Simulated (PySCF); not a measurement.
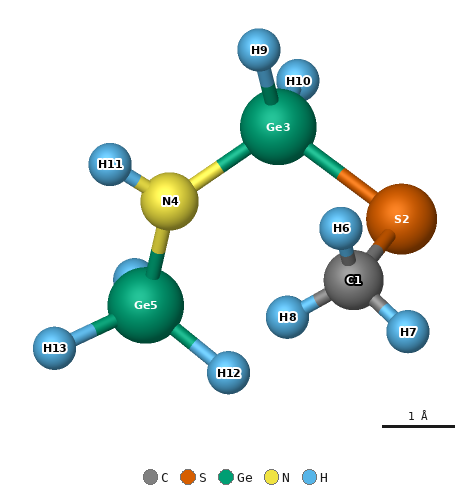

*The structure (ball-and-stick view, seen at a tilt; atoms are numbered from 1 in the order of the input). Sticks mark near contacts.*

Bond lengths as drawn: C–H 1.08 to 1.09 Å, C–S 1.83 Å, Ge–H 1.49 to 1.52 Å, Ge–N 1.82 to 1.83 Å, Ge–S 2.19 Å and H–N 1.01 Å.

## Run report: CH9Ge2NS, NMR shielding calculation

- system: CH9Ge2NS
- method: GIAO r2SCAN/pcSseg-1 NMR shielding, non-relativistic, gas phase (PySCF 2.14.0)

The run did not end well. The geometry comes from this level: GFN2-xTB.

## Input
```
{"job": {"kind": "nmr", "xc": "r2SCAN", "basis": "pcSseg-1", "pop": true, "scf": {"diis": false, "max_cycle": 99}}, "charge": 0, "multiplicity": 1}
C      2.035085    -1.035394     0.276187
S      1.671108    -0.067711    -1.229045
Ge     0.388894     1.480748    -0.351567
N     -0.858280     0.653771     0.707493
Ge    -2.095867    -0.563316     0.153043
H      2.591071    -0.425741     0.982613
H      2.636660    -1.880173    -0.041106
H      1.105252    -1.382771     0.719684
H      1.118813     2.408121     0.604145
H     -0.204859     2.279076    -1.491273
H     -1.161686     1.223913     1.482762
H     -1.354985    -1.652530    -0.547896
H     -2.751430    -1.063355     1.402393
H     -3.120454     0.024888    -0.774228
```

The first line tells a small driver script what to run in PySCF; the rest is the geometry in Å.

Run on 1 CPU thread, shared host.

Launch command:
```bash
OMP_NUM_THREADS=1 python <driver script> task.json out
```

## What the program printed
```
final grid: 108376 points
cycle   1  E = -4649.7570284370  dE = -1.066e+00  |g| = 1.427e+00  |ddm| = 3.638e+00
cycle   2  E = -4649.4763808426  dE =  2.806e-01  |g| = 1.834e+00  |ddm| = 1.826e+00
cycle   3  E = -4648.6725800665  dE =  8.038e-01  |g| = 3.060e+00  |ddm| = 2.748e+00
cycle   4  E = -4644.2098489359  dE =  4.463e+00  |g| = 4.356e+00  |ddm| = 9.717e+00
cycle   5  E = -4614.9912349683  dE =  2.922e+01  |g| = 1.535e+01  |ddm| = 1.270e+01
cycle   6  E = -4479.3402532633  dE =  1.357e+02  |g| = 1.866e+01  |ddm| = 4.926e+01
cycle   7  E = -3881.8084555466  dE =  5.975e+02  |g| = 2.746e+01  |ddm| = 9.237e+01
cycle   8  E = -4052.0752358523  dE = -1.703e+02  |g| = 4.256e+01  |ddm| = 8.875e+01
cycle   9  E = -3796.4603760129  dE =  2.556e+02  |g| = 3.931e+01  |ddm| = 8.312e+01
cycle  10  E = -4051.0006240842  dE = -2.545e+02  |g| = 4.364e+01  |ddm| = 8.297e+01
[... 79 cycles left out ...]
cycle  90  E = -4050.9686653018  dE = -2.555e+02  |g| = 4.366e+01  |ddm| = 8.297e+01
cycle  91  E = -3795.4515111312  dE =  2.555e+02  |g| = 3.952e+01  |ddm| = 8.297e+01
cycle  92  E = -4050.9686653018  dE = -2.555e+02  |g| = 4.366e+01  |ddm| = 8.297e+01
cycle  93  E = -3795.4515111312  dE =  2.555e+02  |g| = 3.952e+01  |ddm| = 8.297e+01
cycle  94  E = -4050.9686653018  dE = -2.555e+02  |g| = 4.366e+01  |ddm| = 8.297e+01
cycle  95  E = -3795.4515111312  dE =  2.555e+02  |g| = 3.952e+01  |ddm| = 8.297e+01
cycle  96  E = -4050.9686653018  dE = -2.555e+02  |g| = 4.366e+01  |ddm| = 8.297e+01
cycle  97  E = -3795.4515111312  dE =  2.555e+02  |g| = 3.952e+01  |ddm| = 8.297e+01
cycle  98  E = -4050.9686653018  dE = -2.555e+02  |g| = 4.366e+01  |ddm| = 8.297e+01
cycle  99  E = -3795.4515111312  dE =  2.555e+02  |g| = 3.952e+01  |ddm| = 8.297e+01
SCF not converged, last energy = -3795.4515111312
```

## What the run reported

| quantity | value |
| --- | --- |
| outcome | not converged |
| total energy | −3795.451511 hartree |
| HOMO | −91.77 eV |
| LUMO | −88.85 eV |
| dipole moment | 814.40 D |
| wall time | 2.9 min |
| peak memory | 0.79 GiB |

## Diagnosis

Some settings of this run were drawn to be unusual or wrong. The run did not converge. At least one of its steps failed, so the values that rest on that step are not results. Spin–orbit coupling is left out, which matters for the heavy atoms.

Hardware: one thread of Arm Neoverse V2. The machine was shared with other jobs.
